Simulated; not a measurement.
Wannier-function calculation of ZnSe

System: ZnSe (F-43m, 2 atoms in the cell).
Method: maximally localised Wannier functions of PBE bands, plane waves, PAW, no spin polarisation.

The structure was built on a prototype by a generator. The geometry comes from this level: r2SCAN. It belongs to a series of runs on one base structure; here: anion p. Figures and captions count atoms from 1; the log counts them from 0 in places.

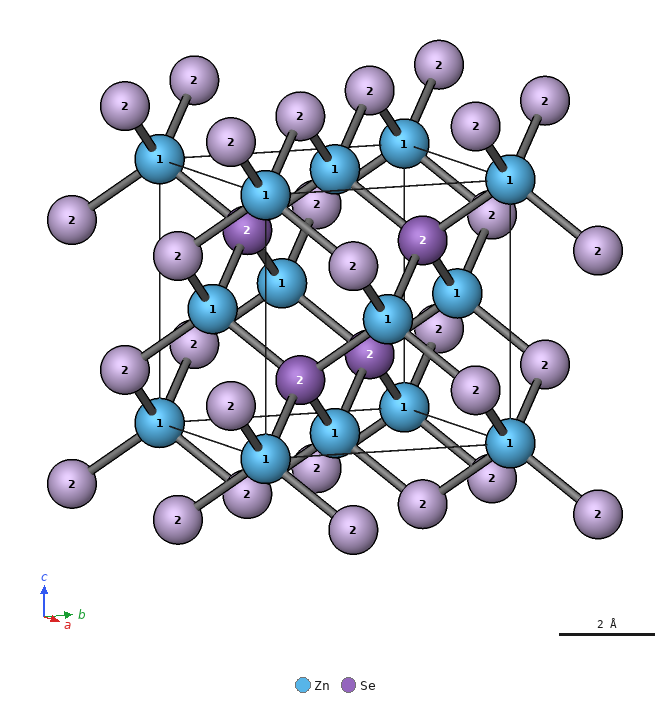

**Figure 1.** The structure (ball-and-stick view of the cell 4 times as large as that of the calculation, set on its symmetry axes, seen slightly off an axis; neighbours outside the cell are drawn fainter; atoms are numbered from 1 in the order of the input). An atom can appear more than once, as a periodic image. Near neighbours in the periodic cell (some may lie outside the picture): Zn has 4 Se at 2.45 Å; Se has 4 Zn at 2.45 Å.

The input
```yaml
crystal:
  lattice:
    - [0.0, 2.8324206839, 2.8324206839]
    - [2.8324206839, 0.0, 2.8324206839]
    - [2.8324206839, 2.8324206839, 0.0]
  atoms:
    - { symbol: Zn, position: [0.0, 0.0, 0.0] }
    - { symbol: Se, position: [0.25, 0.25, 0.25] }
kpoints:
  mp_grid: { grid: [6, 6, 6] }
  band_path:
    path:
      - [[0.0, 0.0, 0.0], [-0.5, -0.5, -1.138395554352e-33], [-0.375, -0.375, 0.25]]
      - [[-0.375, 7.529697059433e-17, 0.375], [0.0, 0.0, 0.0], [-1.360406834017e-17, -1.360406834017e-17, 0.5], [-0.5, -0.25, 0.25], [-0.5, -0.5, -1.138395554352e-33]]
    npoints: 10
hamiltonian:
  xc: pbe
scf:
  occupations: { method: fixed }
  n_extra_bands: 6
output:
  forces: false
  stress: false
  eigenvalues: true
  wannier:
    kmesh: [6, 6, 6]
    projections: [{ species: Se, l: p, shell: 4 }]
    minimise: true
    write_hr: true
    conv_tol: 1.0e-08
    max_iter: 3000
  write_density: true
  write_potential: true
  elf: true
  volumetric_format: npy
```

File wannier.win
```
! dft wannier90 interface
! projections by site (counted from 0) and shell: 1 4P
! states of the run's bands (counted from 1): 12-14
! their least projectability: 0.6925
num_bands = 3
num_wann  = 3
num_iter  = 2000
conv_tol = 1e-8
conv_window = 5
guiding_centres = true
write_hr = true

begin unit_cell_cart
Ang
                      0.0             2.8324206839             2.8324206839
             2.8324206839                      0.0             2.8324206839
             2.8324206839             2.8324206839                      0.0
end unit_cell_cart

begin atoms_frac
Zn                       0.0                      0.0                      0.0
Se                      0.25                     0.25                     0.25
end atoms_frac

mp_grid = 6 6 6
```

Machine: 4 threads of Arm Neoverse V2, 24 GiB of memory available, shared host.

Command:
```bash
dft run input.yaml --threads 4 --pin off --max-ram 3686MiB --backend cpu --events-out ev --progress --plain --runs-dir out
```

The program's output
```
scf.n_extra_bands = 6 over 14 filled bands (N_el = 28.0): the run solves 20 bands
Engine: dft, aarch64-unknown-linux-gnu
Pseudopotentials: kind: paw
Pseudopotential: Zn, paw, valence charge 12, recommended cutoff 420 eV (normal), Zn.paw
Pseudopotential: Se, paw, valence charge 16, recommended cutoff 420 eV (normal), Se.paw
Functional definition: PBE
  parameter kappa = 0.804
  parameter beta = 0.06672455060314922
  exchange = pbe_x(kappa = kappa, mu = beta*pi^2/3)
  correlation = pbe_c(beta = beta)
Crystal: 2 atoms, lattice volume = 45.447 Å³
Basis set: ecut = 420 eV, 893 PW (Γ)
Bands: 20, of which v1, the nominal top of the filled ones, is band 14 counted from 1 (13 counted from 0)
Symmetry: 24 space group operations
Space group: F-43m (ITA 216), of the structure as read, at distance tolerance 3.6e-5 Å
k-points: 16 of 216 (time reversal used)
Non-local potential: Zn, projectors of the file, l = 0: 2, l = 1: 2, l = 2: 3, l = 3: 1
Non-local potential: Se, projectors of the file, l = 0: 2, l = 1: 2, l = 2: 3, l = 3: 1
PAW form: soft (Blöchl's): semilocal exchange-correlation on the pseudo side does not see the compensation charge
PAW one-centre angular grid: Zn, 590 points (default); XC on 64 Gauss nodes
PAW one-centre angular grid: Se, 590 points (default); XC on 64 Gauss nodes
Initial density: superposition of atomic densities (neutral atoms: chi_scale 0, normalization atom), corrected by the library's trained network
Initial wavefunctions: pseudopotential atomic-orbital guess
Functional: x = pbe(κ = 0.804, μ = 0.2195149727645171), c = pbe(β = 0.06672455060314922)
SCF iter   1: F=—  HF=-8789.520271 eV  |F-HF|=—  |Δ(HF+E_count)|=         —  Δρ=6.51e-4  dr2=2.65e-4  ethr=1.77e-3  ⟨swp⟩=5.0  Hψ=1414  notcnv=0  defer=60
preconditioner: auto → none  [insulator: Δε(μ)=1.287 eV  Ē_g=13.647 eV  n_scr=14 (ndim 8)  ℏωp=23.4 eV  f_vac=0.121  ε∞_Penn≈3.9]
SCF iter   2: F=—  HF=-8789.520177 eV  |F-HF|=—  |Δ(HF+E_count)|=   9.32e-5  Δρ=3.24e-4  dr2=2.54e-5  ethr=9.45e-7  ⟨swp⟩=2.0  Hψ=708  notcnv=0  defer=60
SCF iter   3: F=—  HF=-8789.520195 eV  |F-HF|=—  |Δ(HF+E_count)|=   1.79e-5  Δρ=1.44e-4  dr2=4.43e-6  ethr=9.06e-8  ⟨swp⟩=2.9  Hψ=517  notcnv=0  defer=50
SCF iter   4: F=—  HF=-8789.520198 eV  |F-HF|=—  |Δ(HF+E_count)|=   2.38e-6  Δρ=6.64e-5  dr2=7.00e-7  ethr=1.58e-8  ⟨swp⟩=2.0  Hψ=424  notcnv=0  defer=58
SCF iter   5: F=—  HF=-8789.520201 eV  |F-HF|=—  |Δ(HF+E_count)|=   2.82e-6  Δρ=1.94e-5  dr2=1.86e-7  ethr=2.50e-9  ⟨swp⟩=2.0  Hψ=520  notcnv=0  defer=59
SCF iter   6: F=-8789.520201 eV  HF=-8789.520201 eV  |F-HF|=7.97e-9  |Δ(HF+E_count)|=   1.67e-7  Δρ=3.77e-6  dr2=4.79e-9  ethr=3.57e-10  ⟨swp⟩=7.3  Hψ=1292  notcnv=0
SCF 1 converged in 6 iterations: F = -8789.520201 eV  dr2 = 4.79e-9
  greatest PAW one-centre occupation: 1.000 electrons in one spin orbital (limit 2), on the Se atom at site 1 (counted from 0), in its partial waves of l = 2
NSCF: frozen V_eff on 62 k-points
NSCF: frozen V_eff on 19 k-points
the Wannier pass solved 19 of the 216 points of its mesh, and has the states at the others by symmetry: states obtained by the crystal's operations at points that were solved too leave a residual of 2.72e-13 eV (read by the count's bands and the next), within 6.67e-6 eV
SCF converged after 6 iterations
Free energy (F): -8789.520201 eV
Harris-Foulkes:  -8789.520201 eV  (|F-HF|=7.97e-9)
Internal energy: -8789.520201 eV  (E = F + TS)
E sigma→0 (E₀):  -8789.520201 eV
Fermi energy:    6.801908 eV
--- Per-component energies (eV) ---
  E_band       = -380.890312
  E_kinetic    = 250.210052
  E_local      = -4388.846963  (includes V_loc(G=0)·N_el)
  E_nonlocal   = 18.348956
  E_hartree    = 2033.905918
  E_xc         = -241.540634
  E_vxc        = -150.342547  (∫ρ·V_xc dr)
  E_paw        = -3739.328761  (= ΣΔE_a)
  E_vpaw       = -178.070420  (= ΣTr[D̂ρ^β])
  E_aug_tail   = -0.000894  (compensation charges beyond the density's cutoff)
  E_ewald      = -2722.267875
  E_smearing   = -0.000000  (= −TS)
  E_closure    = 0.000000  (closes the sum)
  Σ components = -8789.520201   (vs F -8789.520201, Δ=0.00e0)
--- Band table (eV; the first three rows and the last of 16) ---
  k-point 0: bands = ["-40.0474", "-40.0474", "-40.0474", "-40.0429", "-40.0429", "-6.4693", "0.2547", "0.2547", "0.2547", "0.6271", "0.6271", "6.8019", "6.8019", "6.8019", "8.0944", "12.6097", "12.6097", "12.6097", "16.7330", "18.2918"]
  k-point 1: bands = ["-40.0474", "-40.0473", "-40.0473", "-40.0429", "-40.0429", "-6.2944", "0.2710", "0.2814", "0.2814", "0.6253", "0.6253", "4.8955", "6.5487", "6.5487", "9.3561", "12.6779", "13.0126", "13.0126", "17.2770", "17.2770"]
  k-point 2: bands = ["-40.0473", "-40.0473", "-40.0473", "-40.0429", "-40.0429", "-5.9017", "0.3264", "0.3264", "0.4251", "0.6335", "0.6335", "2.7406", "6.1200", "6.1200", "9.4851", "13.2847", "13.2847", "14.3747", "17.2234", "17.8672"]
  k-point 15: bands = ["-40.0474", "-40.0472", "-40.0470", "-40.0430", "-40.0428", "-5.4047", "0.3525", "0.4725", "0.5455", "0.6413", "0.8985", "2.0911", "4.1722", "4.2429", "11.2705", "11.6133", "15.0744", "15.4111", "18.4603", "20.6177"]
Wannier search: line search 1 of at most 3000: gauge-dependent spread (as the search counts it) 0.5791156 Å², largest recent change 3.1e-2 Å² and fall left 3.7e-5 Å² against conv_tol 1.0e-8 Å², 0 stops escaped
```

File rho_z.tsv
```
# z_ang	rho[e/angstrom^3]
# format = dft-planar-average/11
# lattice	0.000000000	2.832420684	2.832420684
# lattice	2.832420684	0.000000000	2.832420684
# lattice	2.832420684	2.832420684	0.000000000
# sites	2
# site	30	0.000000000	0.000000000	0.000000000
# site	34	1.416210342	1.416210342	1.416210342
0.000000	1.296459e0
0.148357	1.209203e0
0.296715	9.889727e-1
0.445072	8.630960e-1
0.593429	9.459180e-1
0.741787	1.194419e0
0.890144	1.437836e0
1.038501	1.474737e0
1.186859	1.247611e0
1.335216	8.904811e-1
1.483573	5.741962e-1
1.631931	3.674405e-1
1.780288	2.511150e-1
1.928645	1.874171e-1
2.077003	1.490495e-1
2.225360	1.219308e-1
2.373717	1.022314e-1
2.522075	8.999196e-2
2.670432	8.515195e-2
2.818789	8.831362e-2
2.967146	1.023791e-1
3.115504	1.313761e-1
3.263861	1.838978e-1
3.412218	2.835470e-1
3.560576	4.728711e-1
3.708933	7.779041e-1
3.857290	1.117291e0
```

File v_z.tsv
```
# z_ang	v_es[eV]	v_tot[eV]
# format = dft-planar-average/11
# xc	pbe
# density_cutoff_ev	1680
# datasets	Zn=:simpson_from_first_knot:soft	Se=:simpson_from_first_knot:soft
# lattice	0.000000000	2.832420684	2.832420684
# lattice	2.832420684	0.000000000	2.832420684
# lattice	2.832420684	2.832420684	0.000000000
# sites	2
# site	30	0.000000000	0.000000000	0.000000000
# site	34	1.416210342	1.416210342	1.416210342
0.000000	4.816030e-1	-1.107713e1
0.148357	-3.302675e-1	-1.221997e1
0.296715	-5.663477e-1	-1.261565e1
0.445072	-2.308198e-1	-1.229468e1
0.593429	5.015041e-1	-1.144778e1
0.741787	1.462874e0	-1.026637e1
0.890144	2.534084e0	-8.920689e0
1.038501	3.556421e0	-7.586307e0
1.186859	4.341587e0	-6.394695e0
1.335216	4.876469e0	-5.344579e0
1.483573	5.375914e0	-4.268271e0
1.631931	5.979455e0	-3.066229e0
1.780288	6.775097e0	-1.689664e0
1.928645	7.807437e0	-1.015525e-1
2.077003	8.903572e0	1.517128e0
2.225360	9.736176e0	2.799775e0
2.373717	1.014948e1	3.572863e0
2.522075	1.024364e1	3.878467e0
2.670432	1.012017e1	3.788176e0
2.818789	9.742964e0	3.349581e0
2.967146	8.961007e0	2.371339e0
3.115504	7.827500e0	7.600819e-1
3.263861	6.541886e0	-1.265056e0
3.412218	5.243714e0	-3.437285e0
3.560576	3.986106e0	-5.582672e0
3.708933	2.796282e0	-7.573068e0
3.857290	1.617306e0	-9.424959e0
```

File wannier.spreads.toml
```
omega_i_ang2 = 9.011952853898794
omega_d_ang2 = 0.0066235368737634776
omega_od_ang2 = 0.2784997346027879
omega_total_ang2 = 9.297076125375346
least_projectability = 0.6925331209347072
b_vectors_match_mmn = true
n_iter = 26
converged = true
rejected_fitted_steps = 0

[[wannier]]
r = [1.5383133073889228, 1.5383132105184023, 1.1794273324805968]
spread = 3.0990251806843787

[[wannier]]
r = [1.538311841006038, 1.1794267682271862, 1.5383124862170994]
spread = 3.0990254228589142

[[wannier]]
r = [1.1794265277243439, 1.5383116544541218, 1.5383117185375987]
spread = 3.099025521832268

[[curvature_check]]
after_line_search = 8
omega_tilde_before_ang2 = 0.5790564369711391
krylov_steps = 34
lowest_ritz_value_ang2 = -0.6614445924920072
residual_ang2 = 1.9301226339631157e-19
settled = true
first_negative_step = 2
curvature_along_ang2 = -0.6614445924264135
angle_rad = 0.8397854679485292
omega_tilde_after_ang2 = 0.41271933652185555
outcome = "escaped"

[[curvature_check]]
after_line_search = 26
omega_tilde_before_ang2 = 0.28512327147655137
krylov_steps = 18
lowest_ritz_value_ang2 = 0.14710115916422034
residual_ang2 = 7.788985266711996e-10
settled = true
outcome = "no-negative-curvature"
```

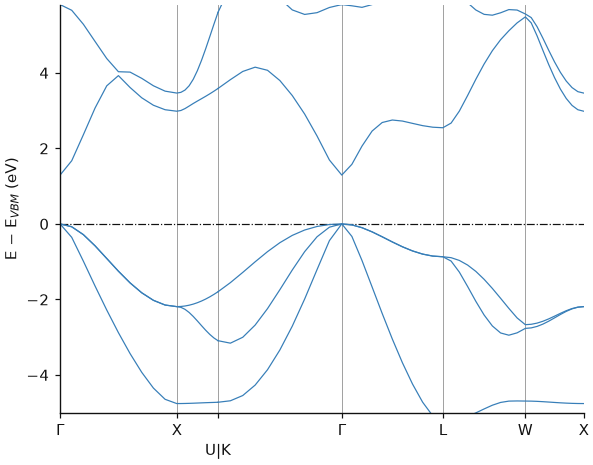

**Figure 2.** Band structure along Γ–X–U|K–Γ–L–W–X, with energies from the valence-band top. There is a gap of 1.29 eV on this path, direct, at Γ.

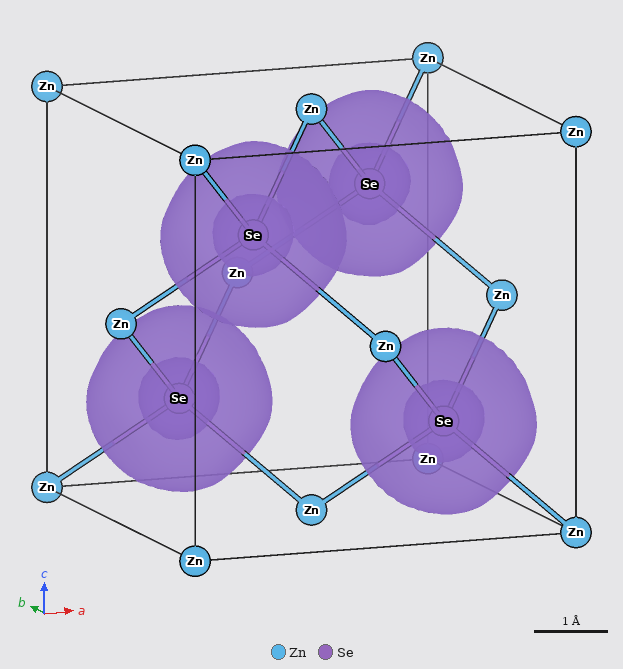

**Figure 3.** Isosurface of the electron localisation function at 0.65 (purple), seen slightly off an axis. Only the valence region is drawn (cores and ρ < 0.01 e/Å³ removed). Sticks mark near contacts. The outline is the cell set on symmetry axes. Profiles from the grid: Zn–Se (2.45 Å): the ELF is about 0.60 at the midpoint. In a PAW calculation such maps are meaningful between the atoms, not at the nuclei.

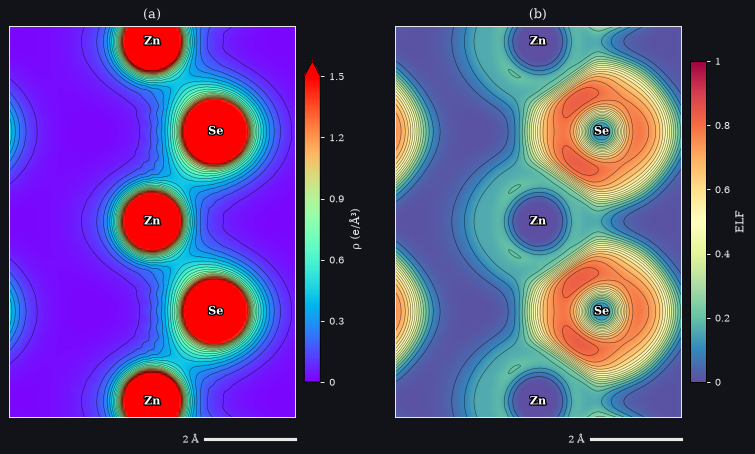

**Figure 4.** (a) valence charge density (pseudo); (b) electron localisation function on the (011) plane of the conventional cell. Zn–Se (2.45 Å): ρ at the midpoint is about 0.46 e/Å³; the ELF is about 0.60 at the midpoint. Away from the nuclei the density in this plane falls to 0.01 e/Å³ at its lowest.

Results in brief

| quantity | value |
| --- | --- |
| outcome | converged |
| space group (tolerance 0.01 Å) | F-43m (216) |
| electrons treated | 28 |
| free energy | −8789.5202 eV |
| total spread of the Wannier functions | 9.297 Å² |
| Fermi energy | 6.802 eV |
| gap on the k-point mesh | 1.29 eV |
| wall time | 1.5 s (CPU time 5.1 s) |
| peak memory | 0.29 GiB |
